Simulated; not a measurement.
# V_Mg–H in MgS by PBEsol and r²SCAN

A Mg vacancy with one hydrogen atom (V_Mg–H) in MgS (F4̄3m), in a supercell of 54 atoms, run with PBEsol and with r²SCAN, both on PBEsol geometries. Chemical potentials are those of the pure elements in each functional. For Mg that is the Mg-rich limit. Other conditions shift all charge states alike, by an amount that depends on the compounds of H too. Each panel has its own valence edge at zero. The table lists the levels that lie inside the gap in both.

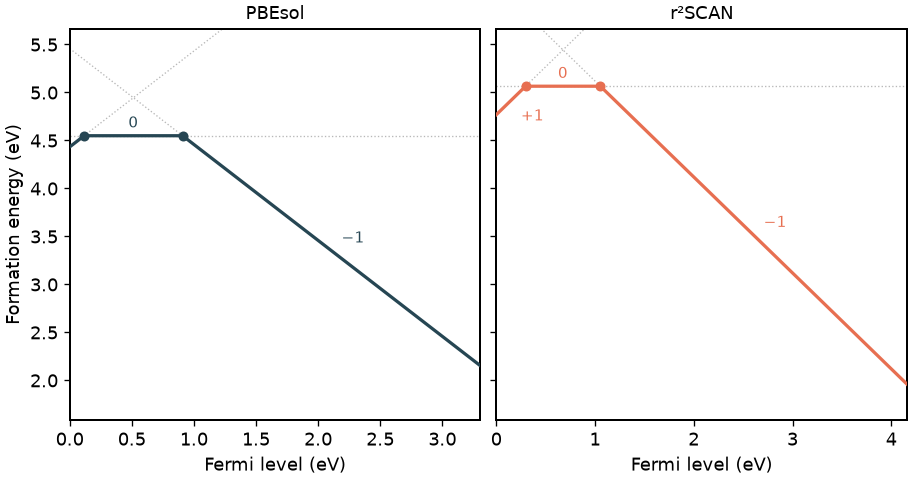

| level above the valence edge (eV) | PBEsol | r²SCAN |
| --- | --- | --- |
| ε(+1/0) | 0.12 | 0.30 |
| ε(0/−1) | 0.91 | 1.05 |
| gap | 3.31 | 4.16 |

The gap opens from 3.31 eV in PBEsol to 4.16 eV in r²SCAN. Through the gap the lowest state goes +1 → 0 → −1 in both. Of the levels inside both gaps, counted from each one's valence edge, ε(+1/0) moves the most, up by 0.18 eV. Under these conditions the neutral defect costs 4.55 eV in PBEsol and 5.07 eV in r²SCAN. Charge states from +1 to −1 were run. Levels within about 0.2 eV of a band edge can't be told from shallow ones in a cell of 54 atoms. Dotted lines continue the other charge states. The host's structure is taken as given; whether MgS has it at room conditions isn't tested.

Unless a measurement is named, the values are calculated.

Measured cost of this study's runs, whether or not they are used above, all on 4 threads of Arm Neoverse V2, shared host:

| run | level | formula | atoms | charge | k-mesh | cutoff | runs | wall time |
| --- | --- | --- | --- | --- | --- | --- | --- | --- |
| cell relaxation | PBEsol | MgS | 2 | 0 | 9×9×9 | 420 eV | 1 | 0.89 s |
| DFPT phonons | PBEsol | MgS | 2 | 0 | 7×7×7 | 420 eV | 1 | 8.6 s |
| relaxation of atoms | PBEsol | Mg26HS27 | 54 | -1 to +1 | 1×1×1 | 420 eV | 2 | 55 s to 1.8 min each |
| relaxation of atoms | PBEsol, spin-polarised | Mg26HS27 | 54 | -1 to +1 | 1×1×1 | 420 eV | 3 | 3 to 4.1 min each |
| relaxation of atoms | PBEsol | MgS | 2 | 0 | 3×3×3 | 420 eV | 1 | 0.53 s |
| SCF, from a saved state | PBEsol | Mg26HS27 | 54 | -1 to +1 | 1×1×1 | 420 eV | 2 | 14 to 17 s each |
| SCF and fields at the nuclei, from a saved state | PBEsol, spin-polarised | Mg26HS27 | 54 | -1 to +1 | 1×1×1 | 420 eV | 3 | 26 to 40 s each |
| SCF and bands | PBEsol | MgS | 2 | 0 | 3×3×3 | 420 eV | 1 | 1.7 s |
| place-levels (post-processing) | PBEsol | Mg26HS27 | 54 | 0 | – | – | 1 | 0.25 s |
| SCF | r2SCAN | Mg26HS27 | 54 | -1 to +1 | 1×1×1 | 500 eV | 2 | 37 to 48 s each |
| SCF and fields at the nuclei | r2SCAN, spin-polarised | Mg26HS27 | 54 | -1 to +1 | 1×1×1 | 500 eV | 3 | 1.9 to 2.3 min each |
| SCF and bands | r2SCAN | MgS | 2 | 0 | 3×3×3 | 500 eV | 1 | 3 s |
| place-levels (post-processing) | r2SCAN | Mg26HS27 | 54 | 0 | – | – | 1 | 0.27 s |

Each time is that of one step. Some steps read the files of earlier runs, which need not all be listed here.
